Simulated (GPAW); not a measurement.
# 2H-NbSSe monolayer in an electric field

Aim: the dipole that a field along the normal induces in 2H-NbSSe monolayer.

Main program and level: GPAW 26.7.0; GPAW, PAW setups; layer in a repeated cell with vacuum, relaxation of atoms and in-plane cell, in the first sound run; inputs show where later runs differ.

### 1. The starting structure

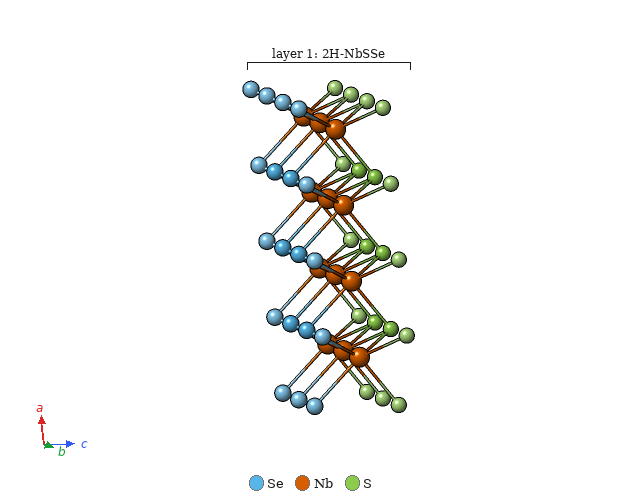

The cell as given, from the side, with the c axis across the page (selenium blue, niobium orange, sulfur green). 3×2×1 cells are drawn. Some periodic images of atoms are drawn too.

The cell holds 3 atoms: 1 Se, 1 Nb and 1 S. Cell: a = 3.405 Å, b = 3.405 Å, c = 17.463 Å, α = 90.0°, β = 90.0°, γ = 120.0°. Vacuum lies along c.

Structure file:

```
Se Nb S
1.0
     3.40500    0.00000    0.00000
    -1.70250    2.94882    0.00000
     0.00000    0.00000   17.46280
Se Nb S
1 1 1
Direct
  0.33333 0.66667 0.40085
  0.00000 0.00000 0.50650
  0.33333 0.66667 0.59915
```

### 2. Relaxing the atoms

The atoms are relaxed first, since the surface dipole, and with it the work function, follows the positions of the outer layers.

run.py reads:

```python
import json
import numpy as np
from ase import Atoms
from ase.filters import FrechetCellFilter
from ase.optimize import BFGS
from gpaw import GPAW, PW

slab = Atoms(
    ['Se', 'Nb', 'S'],
    positions=[
        [-0.00000, 1.96588, 7.00000],
        [0.00000, 0.00000, 8.84492],
        [-0.00000, 1.96588, 10.46277]],
    cell=[[3.405, 0.0, 0.0], [-1.7025, 2.94882, 0.0], [0.0, 0.0, 17.4628]],
    pbc=[True, True, True])

slab.calc = GPAW(mode=PW(600), xc='PBE', kpts={'size': (9, 9, 1), 'gamma': True},
                 occupations={'name': 'fermi-dirac', 'width': 0.05}, nbands='160%',
                 convergence={'density': 1e-05}, maxiter=200,
                 symmetry={'tolerance': 1e-3}, txt='slab.txt')
result = {}
# The in-plane cell is free; stress needs a cell that repeats along all three vectors
path = []
opt = BFGS(FrechetCellFilter(slab, mask=[1, 1, 0, 0, 0, 1]), maxstep=0.2)
opt.attach(lambda: path.append((slab.get_potential_energy(), slab.positions.tolist(), slab.get_forces().tolist())))
result['relaxed'] = bool(opt.run(fmax=0.02, steps=45))
result['path'] = path
result['cell'] = slab.cell.tolist()
print('in-plane lattice', slab.cell.cellpar().round(4)[[0, 1, 5]])
energy = slab.get_potential_energy()
fermi = slab.calc.get_fermi_level()
v = slab.calc.get_electrostatic_potential().mean((0, 1)) - fermi
n = slab.calc.get_pseudo_density().mean((0, 1))
L = slab.cell[2, 2]
z = np.arange(len(v)) * L / len(v)
low, high = slab.positions[:, 2].min(), slab.positions[:, 2].max()
below, above = np.interp([low - 4.8, high + 4.8], z, v)
slopes = [np.interp(x, z, np.gradient(v, z)) for x in (low - 4.8, high + 4.8)]
eps = np.array([[slab.calc.get_eigenvalues(k, s) for k in range(len(slab.calc.get_ibz_k_points()))]
                for s in range(slab.calc.get_number_of_spins())]) - fermi
top, bottom = eps[eps < 0].max(), eps[eps > 0].min()
dipole = slab.get_dipole_moment()[2]
print(f'energy {energy:.4f} eV, Fermi level {fermi:.4f} eV, dipole {dipole:.5f} e A')
print(f'potential 4.8 A off the faces, from the Fermi level: lower {below:.4f} eV, upper {above:.4f} eV')
print(f'slope of the potential there: lower {slopes[0]:.5f}, upper {slopes[1]:.5f} eV/A')
print(f'nearest levels on the mesh: {top:.4f} and {bottom:.4f} eV')
print('magnetic moment', round(slab.get_magnetic_moment(), 3))
result.update(energy=energy, fermi=fermi, dipole=dipole, below=below, above=above, slopes=slopes, edges=[top, bottom],
              z=z.tolist(), v=v.tolist(), n=n.tolist(), positions=slab.positions.tolist(),
              forces=slab.get_forces(apply_constraint=False).tolist(), moments=slab.get_magnetic_moments().tolist())
json.dump(result, open('result.json', 'w'))
```

Started as:

```console
$ OMP_NUM_THREADS=1 OPENBLAS_NUM_THREADS=1 python run.py
```

Log:

```text
Step          Energy          fmax
BFGS:    0      -20.673221        1.529616
BFGS:    1      -20.738592        1.239967
BFGS:    2      -20.844078        0.393013
BFGS:    3      -20.849175        0.242530
BFGS:    4      -20.851869        0.177706
BFGS:    5      -20.857771        0.088418
BFGS:    6      -20.858165        0.032656
BFGS:    7      -20.858201        0.014109
in-plane lattice [  3.4105   3.4105 120.    ]
energy -20.8481 eV, Fermi level -1.2860 eV, dipole -0.01812 e A
potential 4.8 A off the faces, from the Fermi level: lower 5.7011 eV, upper 5.7878 eV
slope of the potential there: lower -0.01881, upper -0.01864 eV/A
nearest levels on the mesh: -0.0878 and 0.0593 eV
magnetic moment 0.0
```

Elapsed: 3 min, on 1 thread of Arm Neoverse V1, shared host; peak memory 0.3 GiB.

This step gave:

| Quantity | Value |
| --- | --- |
| dipole along the normal | -0.01812 e·Å |
| levels nearest the Fermi level on the mesh | -0.08779, 0.05925 eV from the Fermi level |

Electrostatic potential energy of an electron (without an applied field's), less the Fermi level, planar mean against z:

```csv
z (Å),"electrostatic potential energy of an electron (without an applied field's), less the Fermi level, planar mean (eV)"
0,5.74
1,5.73
2,5.71
3,5.69
4,5.67
5,5.56
6,3.84
7,-16.9
8,-4.24
9,-17.9
10,-9.57
11,0.349
12,5.61
13,5.82
14,5.81
15,5.79
16,5.77
17,5.75
```

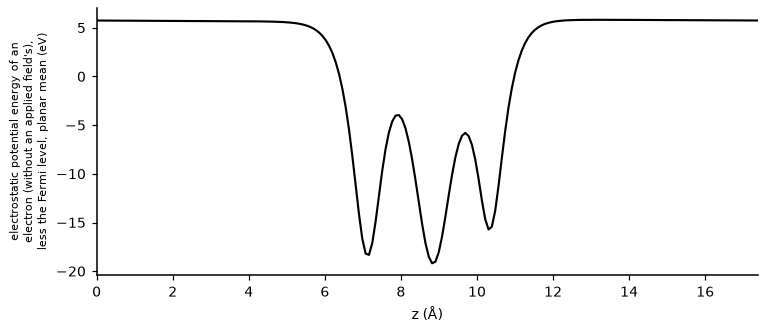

Electrostatic potential energy of an electron (without an applied field's), less the Fermi level, planar mean against z.

The pseudo valence density, planar mean by z:

```csv
z (Å),"pseudo valence density, planar mean (e/Å³)"
2,0
4,2.2e-4
6,0.0901
8,0.384
10,0.454
12,0.0136
14,2.4e-5
```

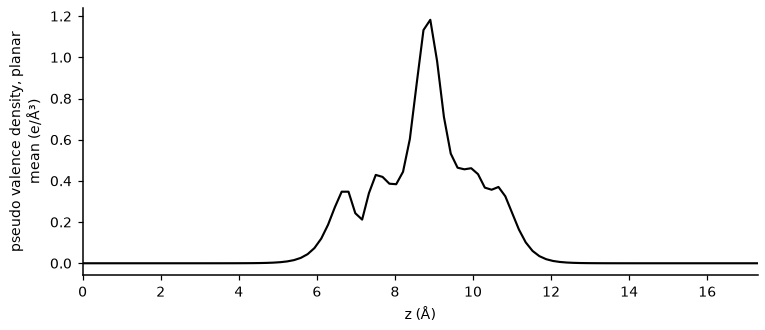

Pseudo valence density, planar mean, plotted against z.

The relaxation lowered the energy of the cell by 0.188 eV (energies extrapolated to zero smearing; the optimiser's log prints free energies). The largest force left on a free atom is 0.014 eV/Å.

### 3. Plane waves, PBE

The work function is the vacuum plateau of the electrostatic potential less the Fermi level; a dipole layer lets the two faces have plateaus of their own.

This step: GPAW, PAW setups; slab in vacuum (GPAW 26.7.0).

The cell differs from the one that the last finished run ended in (c 17.463 → 17.228 Å).

run.py: that of step 2 with these lines changed.

```diff
@@ -3,4 +3,2 @@
 from ase import Atoms
-from ase.filters import FrechetCellFilter
-from ase.optimize import BFGS
 from gpaw import GPAW, PW
@@ -10,21 +8,14 @@
     positions=[
-        [-0.00000, 1.96588, 7.00000],
-        [0.00000, 0.00000, 8.84492],
-        [-0.00000, 1.96588, 10.46277]],
-    cell=[[3.405, 0.0, 0.0], [-1.7025, 2.94882, 0.0], [0.0, 0.0, 17.4628]],
-    pbc=[True, True, True])
+        [-0.00000, 1.96903, 7.00000],
+        [-0.00000, -0.00000, 8.72835],
+        [-0.00000, 1.96903, 10.22757]],
+    cell=[[3.41046, -0.0, 0.0], [-1.70523, 2.95355, 0.0], [0.0, 0.0, 17.2276]],
+    pbc=[True, True, False])
 
-slab.calc = GPAW(mode=PW(600), xc='PBE', kpts={'size': (9, 9, 1), 'gamma': True},
+slab.calc = GPAW(mode=PW(400), xc='PBE', kpts={'size': (9, 9, 1), 'gamma': True},
                  occupations={'name': 'fermi-dirac', 'width': 0.05}, nbands='160%',
                  convergence={'density': 1e-05}, maxiter=200,
+                 poissonsolver={'dipolelayer': 'xy'},
                  symmetry={'tolerance': 1e-3}, txt='slab.txt')
 result = {}
-# The in-plane cell is free; stress needs a cell that repeats along all three vectors
-path = []
-opt = BFGS(FrechetCellFilter(slab, mask=[1, 1, 0, 0, 0, 1]), maxstep=0.2)
-opt.attach(lambda: path.append((slab.get_potential_energy(), slab.positions.tolist(), slab.get_forces().tolist())))
-result['relaxed'] = bool(opt.run(fmax=0.02, steps=45))
-result['path'] = path
-result['cell'] = slab.cell.tolist()
-print('in-plane lattice', slab.cell.cellpar().round(4)[[0, 1, 5]])
 energy = slab.get_potential_energy()
```

Log:

```text
energy -20.8141 eV, Fermi level -1.2267 eV, dipole -0.01259 e A
potential 4.8 A off the faces, from the Fermi level: lower 5.6333 eV, upper 5.8603 eV
slope of the potential there: lower -0.00013, upper 0.00005 eV/A
nearest levels on the mesh: -0.0880 and 0.0592 eV
magnetic moment 0.0
```

Wall time 14 s (1 thread); peak memory 0.17 GiB.

This step gave:

| Quantity | Value |
| --- | --- |
| dipole along the normal | -0.01259 e·Å |
| levels nearest the Fermi level on the mesh | -0.08801, 0.05924 eV from the Fermi level |
| upper work function | 5.860 eV |
| lower work function | 5.633 eV |

Table of electrostatic potential energy of an electron (without an applied field's), less the Fermi level, planar mean by z:

```csv
z (Å),"electrostatic potential energy of an electron (without an applied field's), less the Fermi level, planar mean (eV)"
0,5.75
1,5.63
2,5.63
3,5.63
4,5.63
5,5.51
6,3.07
7,-18.4
8,-5.36
9,-15.6
10,-12.4
11,1.98
12,5.70
13,5.85
14,5.86
15,5.86
16,5.86
17,5.82
```

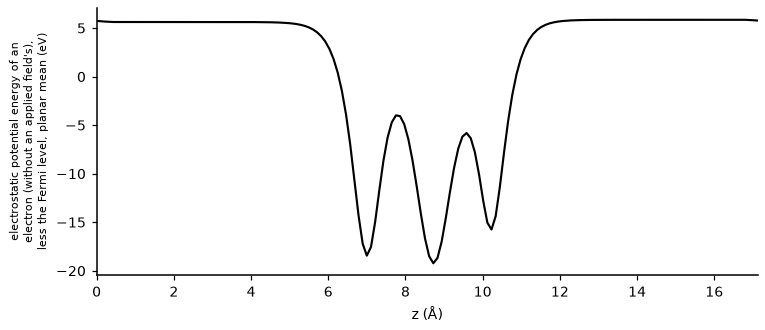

Electrostatic potential energy of an electron (without an applied field's), less the Fermi level, planar mean, plotted against z.

Table of pseudo valence density, planar mean by z:

```csv
z (Å),"pseudo valence density, planar mean (e/Å³)"
3,1.5e-5
4,3.2e-4
5,0.00647
6,0.123
7,0.239
8,0.412
9,0.913
10,0.428
11,0.191
12,0.00945
13,3.8e-4
14,1.5e-5
```

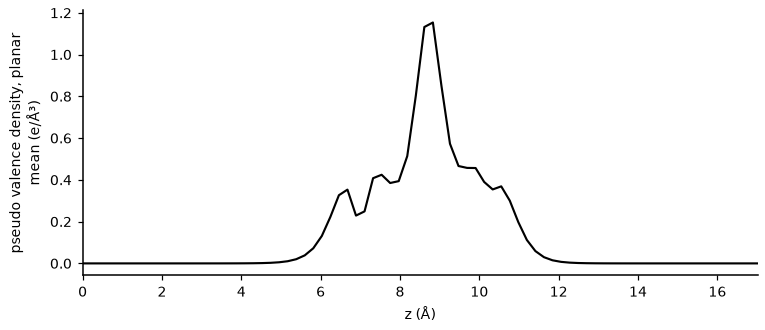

Pseudo valence density, planar mean, plotted against z.

The potential is flat to 1.3e-4 eV/Å where it is read, so the vacuum is wide enough.

### 4. Field on

A uniform field along the normal polarises the slab; the atoms stay fixed, so this is the electronic response alone.

run.py: that of step 3 with these lines changed.

```diff
@@ -4,2 +4,3 @@
 from gpaw import GPAW, PW
+from gpaw.external import ConstantElectricField
 
@@ -18,2 +19,3 @@
                  poissonsolver={'dipolelayer': 'xy'},
+                 external=ConstantElectricField(-0.2, [0, 0, 1]),
                  symmetry={'tolerance': 1e-3}, txt='slab.txt')
```

Log:

```text
energy -20.8226 eV, Fermi level -1.2218 eV, dipole -0.07192 e A
potential 4.8 A off the faces, from the Fermi level: lower 5.0919 eV, upper 6.3840 eV
slope of the potential there: lower -0.00010, upper 0.00008 eV/A
nearest levels on the mesh: -0.0864 and 0.0602 eV
magnetic moment 0.0
```

The job ended after 39 s (1 thread; peak memory 0.24 GiB).

This step gave:

| Property | Result |
| --- | --- |
| dipole along the normal | -0.07192 e·Å |
| levels nearest the Fermi level on the mesh | -0.08640, 0.06022 eV from the Fermi level |
| potential below the slab, the applied field's own ramp left out | 5.092 eV from the Fermi level |
| potential above the slab, the applied field's own ramp left out | 6.384 eV from the Fermi level |

Table of electrostatic potential energy of an electron (without an applied field's), less the Fermi level, planar mean by z:

```csv
z (Å),"electrostatic potential energy of an electron (without an applied field's), less the Fermi level, planar mean (eV)"
0,5.74
1,5.09
2,5.09
3,5.09
4,5.09
5,4.98
6,2.60
7,-18.7
8,-5.48
9,-15.5
10,-12.2
11,2.43
12,6.21
13,6.38
14,6.38
15,6.38
16,6.38
17,6.15
```

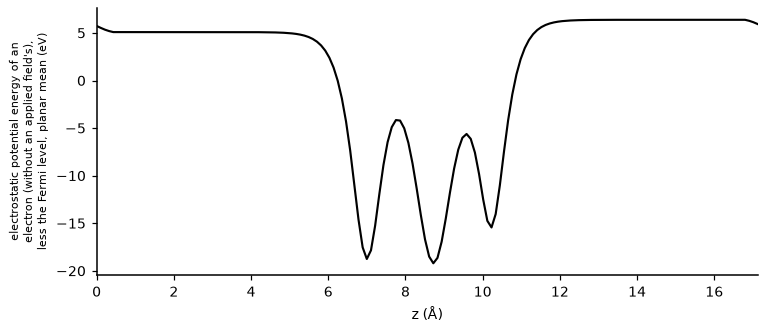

Electrostatic potential energy of an electron (without an applied field's), less the Fermi level, planar mean against z.

The dipole is now -0.0719 e Å, against -0.013 in the run without a field.

### 5. Field on

run.py: that of step 4 with these lines changed.

```diff
@@ -19,3 +19,3 @@
                  poissonsolver={'dipolelayer': 'xy'},
-                 external=ConstantElectricField(-0.2, [0, 0, 1]),
+                 external=ConstantElectricField(-0.1, [0, 0, 1]),
                  symmetry={'tolerance': 1e-3}, txt='slab.txt')
```

Log:

```text
energy -20.8168 eV, Fermi level -1.2239 eV, dipole -0.04228 e A
potential 4.8 A off the faces, from the Fermi level: lower 5.3621 eV, upper 6.1216 eV
slope of the potential there: lower -0.00012, upper 0.00007 eV/A
nearest levels on the mesh: -0.0872 and 0.0597 eV
magnetic moment 0.0
```

It took 39 s on 1 thread; peak memory 0.24 GiB.

Numbers from this step:

```yaml
dipole_along_the_normal: -0.04228 e·Å
levels_nearest_the_fermi_level_on_the_mesh: -0.08719, 0.05972 eV from the Fermi level
potential_below_the_slab_the_applied_field_s_own_ramp_left_out: 5.362 eV from the Fermi level
potential_above_the_slab_the_applied_field_s_own_ramp_left_out: 6.122 eV from the Fermi level
```

Electrostatic potential energy of an electron (without an applied field's), less the Fermi level, planar mean against z:

```csv
z (Å),"electrostatic potential energy of an electron (without an applied field's), less the Fermi level, planar mean (eV)"
0,5.74
1,5.36
2,5.36
3,5.36
4,5.36
5,5.24
6,2.84
7,-18.6
8,-5.42
9,-15.5
10,-12.3
11,2.21
12,5.96
13,6.11
14,6.12
15,6.12
16,6.12
17,5.98
```

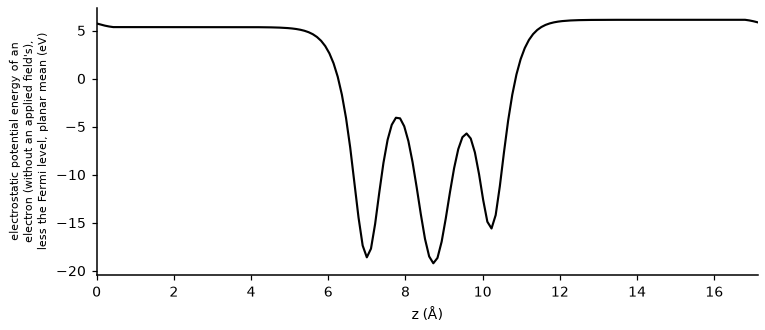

Electrostatic potential energy of an electron (without an applied field's), less the Fermi level, planar mean against z.

The dipole is now -0.0423 e Å, against -0.013 in the run without a field.

### 6. In a field

run.py: that of step 5 with these lines changed.

```diff
@@ -19,3 +19,3 @@
                  poissonsolver={'dipolelayer': 'xy'},
-                 external=ConstantElectricField(-0.1, [0, 0, 1]),
+                 external=ConstantElectricField(-0.05, [0, 0, 1]),
                  symmetry={'tolerance': 1e-3}, txt='slab.txt')
```

Log:

```text
energy -20.8151 eV, Fermi level -1.2252 eV, dipole -0.02745 e A
potential 4.8 A off the faces, from the Fermi level: lower 5.4976 eV, upper 5.9908 eV
slope of the potential there: lower -0.00012, upper 0.00006 eV/A
nearest levels on the mesh: -0.0876 and 0.0595 eV
magnetic moment 0.0
```

Elapsed: 39 s, on 1 thread; peak memory 0.24 GiB.

The electrostatic potential energy of an electron (without an applied field's), less the Fermi level, planar mean by z:

```csv
z (Å),"electrostatic potential energy of an electron (without an applied field's), less the Fermi level, planar mean (eV)"
0,5.74
1,5.50
2,5.50
3,5.50
4,5.49
5,5.37
6,2.95
7,-18.5
8,-5.39
9,-15.6
10,-12.4
11,2.09
12,5.83
13,5.98
14,5.99
15,5.99
16,5.99
17,5.90
```

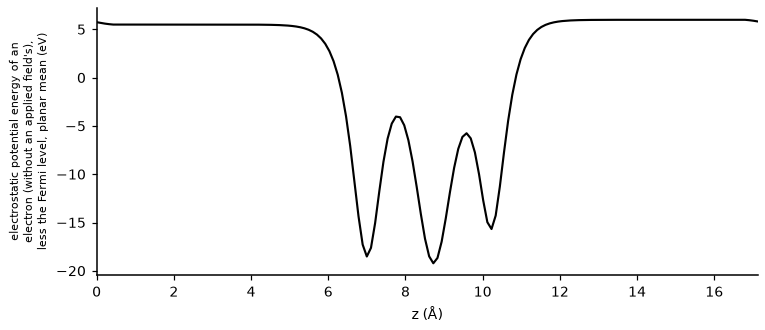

Electrostatic potential energy of an electron (without an applied field's), less the Fermi level, planar mean against z.

### 7. In a field

run.py: that of step 6 with these lines changed.

```diff
@@ -19,3 +19,3 @@
                  poissonsolver={'dipolelayer': 'xy'},
-                 external=ConstantElectricField(-0.05, [0, 0, 1]),
+                 external=ConstantElectricField(0.05, [0, 0, 1]),
                  symmetry={'tolerance': 1e-3}, txt='slab.txt')
```

Log:

```text
energy -20.8138 eV, Fermi level -1.2283 eV, dipole 0.00220 e A
potential 4.8 A off the faces, from the Fermi level: lower 5.7694 eV, upper 5.7300 eV
slope of the potential there: lower -0.00014, upper 0.00005 eV/A
nearest levels on the mesh: -0.0884 and 0.0590 eV
magnetic moment 0.0
```

Run time: 39 s. Hardware: 1 thread; peak memory 0.24 GiB.

### 8. In a field

run.py: that of step 7 with these lines changed.

```diff
@@ -19,3 +19,3 @@
                  poissonsolver={'dipolelayer': 'xy'},
-                 external=ConstantElectricField(0.05, [0, 0, 1]),
+                 external=ConstantElectricField(0.1, [0, 0, 1]),
                  symmetry={'tolerance': 1e-3}, txt='slab.txt')
```

Log:

```text
energy -20.8143 eV, Fermi level -1.2302 eV, dipole 0.01702 e A
potential 4.8 A off the faces, from the Fermi level: lower 5.9057 eV, upper 5.6001 eV
slope of the potential there: lower -0.00016, upper 0.00005 eV/A
nearest levels on the mesh: -0.0889 and 0.0587 eV
magnetic moment 0.0
```

The job ended after 39 s (1 thread; peak memory 0.24 GiB).

Electrostatic potential energy of an electron (without an applied field's), less the Fermi level, planar mean against z:

```csv
z (Å),"electrostatic potential energy of an electron (without an applied field's), less the Fermi level, planar mean (eV)"
0,5.75
2,5.91
4,5.90
6,3.31
8,-5.31
10,-12.6
12,5.45
14,5.60
16,5.60
```

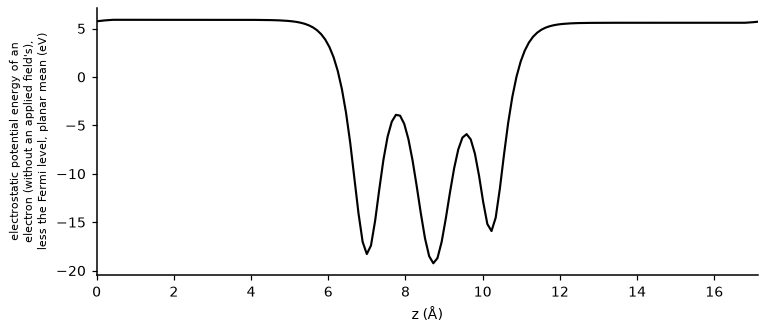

Electrostatic potential energy of an electron (without an applied field's), less the Fermi level, planar mean against z.

The dipole is now 0.0170 e Å, against -0.013 in the run without a field.

(Part 1 of 2 ends here.)

[Logs are printed without paths, hosts, clocks, repeated set-up lines and the standing remarks that a program may print on its own settings, such as how far it seeks lower states.]

[Hosts, paths, dates, database ids (printed as entryN), source tags and the programs' standing remarks are cut or masked in the printed files.]
